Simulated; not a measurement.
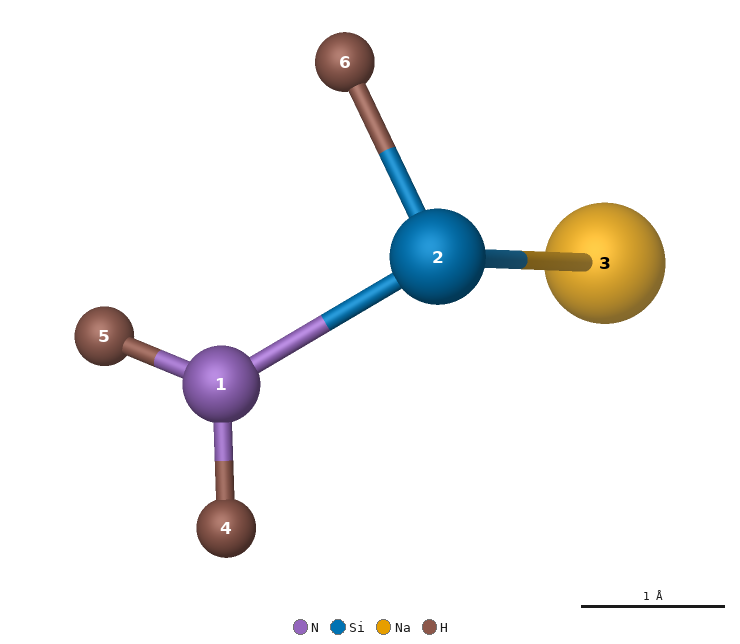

Numbered structure. Charge −1, singlet. The computed structure is the end point of a PBE0-D4/def2-TZVPD optimisation. No frequency run is at hand to confirm it as a minimum.

Q: Describe the coordination of atom 2.

A: Si2 has 3 neighbours (N1 at 1.76, Na3 at 3.35, H6 at 1.54 Å); the arrangement is trigonal pyramidal.

Run time: the PBE0-D4/def2-TZVPD relaxation behind this (6 atoms in its input) took 46 s (wall time) on 2 threads of Intel Xeon Platinum 8259CL. The host was shared with other jobs. The program was a development build.
